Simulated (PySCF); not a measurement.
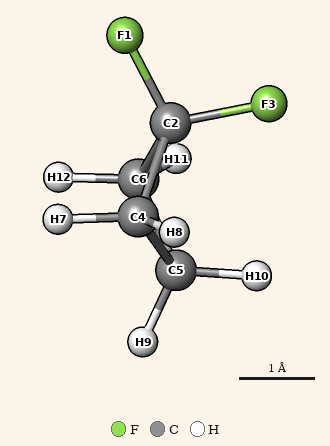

Figure 1. The structure as given in the input (ball-and-stick view, seen at an oblique angle; atoms are numbered from 1 in the order of the input). Bond lengths as drawn: C–C 1.52 to 1.56 Å, C–F 1.35 to 1.36 Å and C–H 1.08 to 1.09 Å.

## NMR shielding calculation of C4H6F2

C4H6F2, computed with GIAO PBE0/pcSseg-1 NMR shielding, non-relativistic, IEF-PCM chloroform (PySCF 2.14.0).

The geometry comes from this level: GFN2-xTB, coordinate held. Figures and captions count atoms from 1; the log counts them from 0 in places.

Output:
```
coarse grid: 10240 points
cycle   1  E = -355.1549515935  dE =  8.510e-01  |g| = 6.826e-01  |ddm| = 2.960e+00
cycle   2  E = -355.0995324727  dE =  5.542e-02  |g| = 9.306e-01  |ddm| = 8.243e-01
cycle   3  E = -355.2356390384  dE = -1.361e-01  |g| = 5.903e-02  |ddm| = 4.772e-01
cycle   4  E = -355.2361855658  dE = -5.465e-04  |g| = 3.248e-02  |ddm| = 6.316e-02
cycle   5  E = -355.2364175182  dE = -2.320e-04  |g| = 3.464e-03  |ddm| = 2.534e-02
cycle   6  E = -355.2364197193  dE = -2.201e-06  |g| = 1.449e-03  |ddm| = 3.614e-03
final grid: 100272 points
cycle   7  E = -355.2855997013  dE = -3.969e-05  |g| = 7.889e-03  |ddm| = 2.906e-02
cycle   8  E = -355.2855890399  dE =  1.066e-05  |g| = 1.111e-02  |ddm| = 1.329e-02
cycle   9  E = -355.2856133195  dE = -2.428e-05  |g| = 7.376e-04  |ddm| = 7.275e-03
cycle  10  E = -355.2856134064  dE = -8.682e-08  |g| = 2.487e-04  |ddm| = 6.099e-04
cycle  11  E = -355.2856134168  dE = -1.041e-08  |g| = 3.798e-05  |ddm| = 1.612e-04
cycle  12  E = -355.2856134170  dE = -2.548e-10  |g| = 1.338e-05  |ddm| = 3.419e-05
```

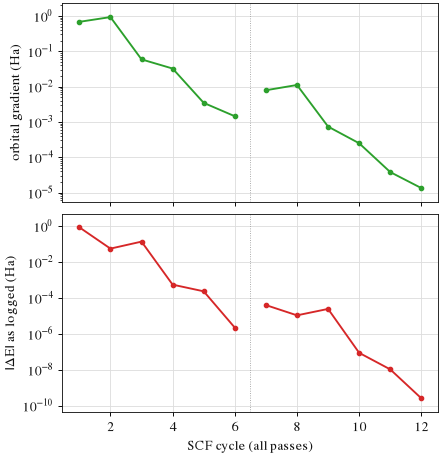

Figure 2. Convergence of the self-consistent field: orbital gradient and size of the energy change against the SCF cycle. The dotted line marks the change from a coarse to the final integration grid. The first 6 cycles use a coarse grid, the final grid takes over at cycle 7, and the field converges after 12 cycles in all.

```
converged SCF energy = -355.2856134170

GIAO shielding tensors (ppm)
atom      isotropic    diamagn.    paramagn.     s11        s22        s33       span
  0 F      270.168     473.125    -202.958    183.098    291.948    335.457    152.359
  1 C       59.330     242.648    -183.318     40.783     49.311     87.895     47.112
  2 F      334.702     473.895    -139.193    250.824    363.473    389.808    138.984
  3 C      146.257     251.726    -105.469    129.959    145.106    163.706     33.747
  4 C      171.058     249.360     -78.302    152.458    173.251    187.464     35.006
  5 C      143.568     251.856    -108.289    126.569    141.154    162.980     36.411
  6 H       29.234      30.416      -1.182     26.715     27.322     33.664      6.949
  7 H       29.344      29.597      -0.253     25.724     26.138     36.171     10.447
  8 H       29.913      29.461       0.452     25.736     26.701     37.303     11.567
  9 H       29.990      30.530      -0.540     25.496     29.190     35.283      9.787
 10 H       29.304      29.744      -0.440     25.766     26.149     35.998     10.232
 11 H       29.238      30.498      -1.260     26.766     27.355     33.594      6.827
```

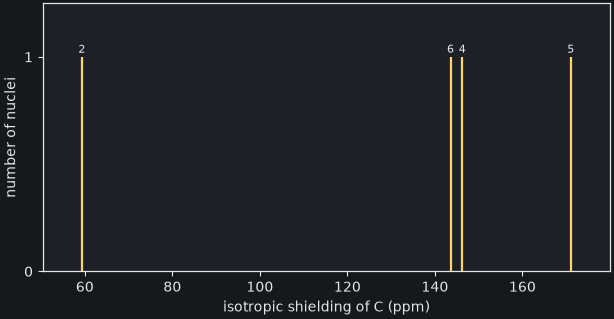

Figure 3. Isotropic shieldings of the carbon nuclei in this fixed geometry, labelled by atom number; shielding grows to the right, so chemical shift grows to the left. The least shielded is C2 (59.3 ppm), the most shielded C5 (171.1 ppm).

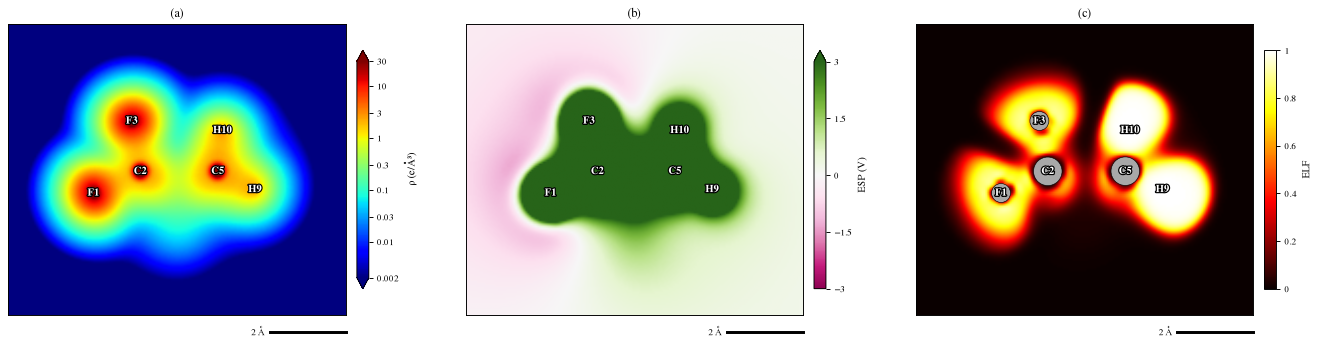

Figure 4. (a) electron density; (b) electrostatic potential; (c) ELF on the plane of atoms H9, C5 and H10. Grey discs, where drawn, cover atomic cores. The section cuts through F, C and H sites.

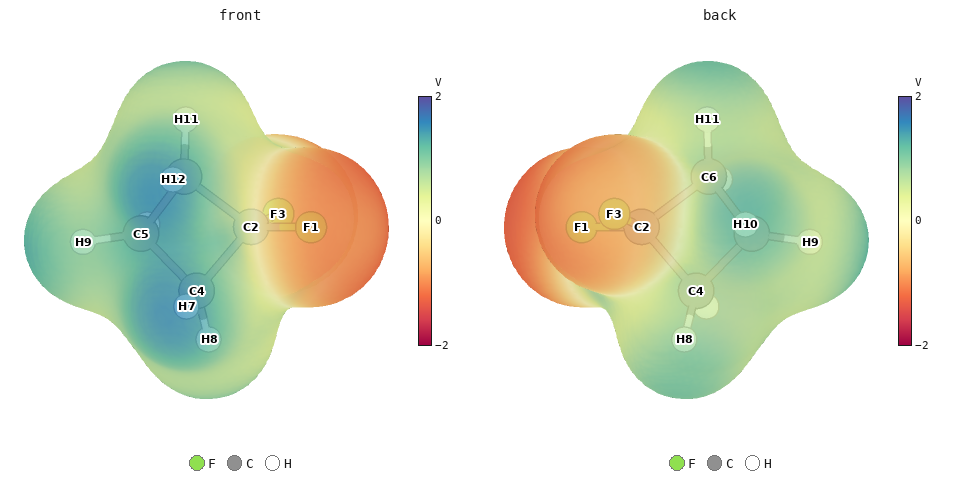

Figure 5. The molecular electrostatic potential painted on the density surface at 0.004 e/bohr³, seen at a tilt and from behind; red is negative and blue positive. Its dipole moment is 2.73 D.

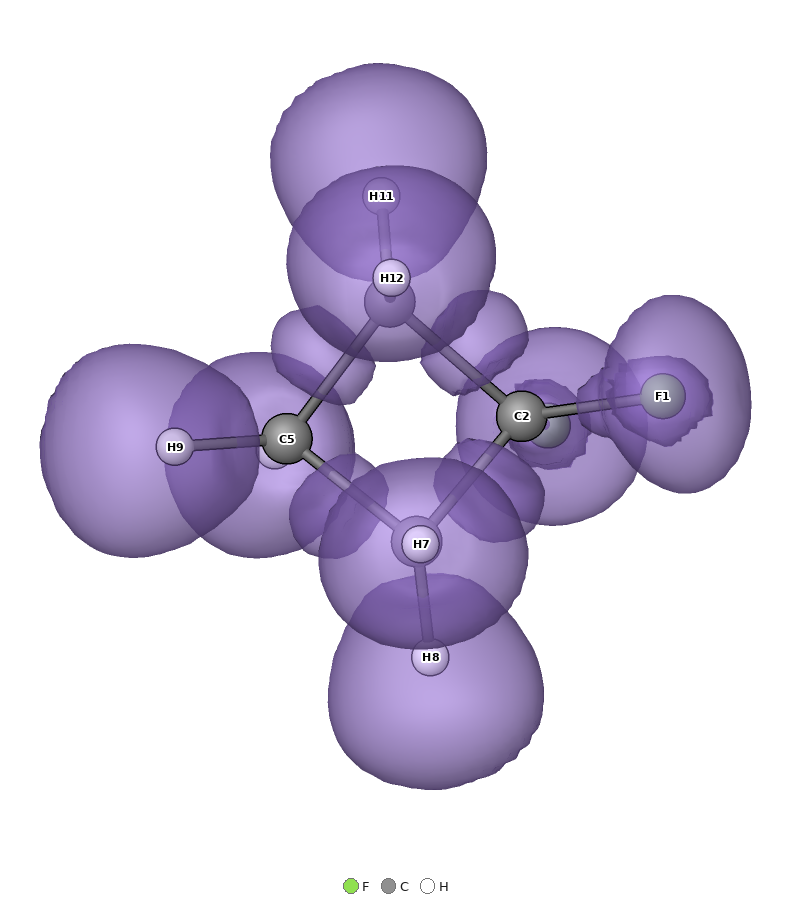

Figure 6. Isosurface of the ELF at 0.75 (purple), seen face on. Core shells and regions of very low density are left out. Along the contacts the grid gives the following. C–F (1.35 Å): the ELF peaks at about 0.85 between the atoms, which marks a polar covalent bond.

The run was set up as follows.

The input:
```
{"job": {"kind": "nmr", "xc": "PBE0", "basis": "pcSseg-1", "solvent": "chloroform", "every": 1, "pop": false}, "charge": 0, "multiplicity": 1}
F      2.249582    -0.057392     0.022431
C      0.936103    -0.008123     0.375320
F      0.927662     0.012316     1.723233
C      0.043986     1.038283    -0.279399
C     -1.081153     0.033799     0.029399
C     -0.040103    -1.060069    -0.244752
H      0.258439     1.125875    -1.337318
H      0.006965     2.022208     0.186741
H     -1.960367     0.057905    -0.611823
H     -1.375948     0.063623     1.072540
H     -0.133978    -2.011963     0.273631
H      0.172426    -1.204762    -1.295861
```

The first line tells a small driver script what to run in PySCF; the rest is the geometry in Å.

Command:
```bash
OMP_NUM_THREADS=1 python <driver script> task.json out
```

Results in brief:

| quantity | value |
| --- | --- |
| outcome | converged |
| total energy | −355.285613 hartree |
| HOMO | −8.69 eV |
| LUMO | 1.72 eV |
| dipole moment | 2.73 D |
| isotropic shielding, F | 270.2 to 334.7 ppm |
| isotropic shielding, C | 59.3 to 171.1 ppm |
| isotropic shielding, H | 29.2 to 30.0 ppm |
| hardware | 1 CPU thread, shared host |
| wall time | 22 s |
| peak memory | 0.64 GiB |

Hardware used: one thread of Arm Neoverse N1. The machine was shared with other jobs.
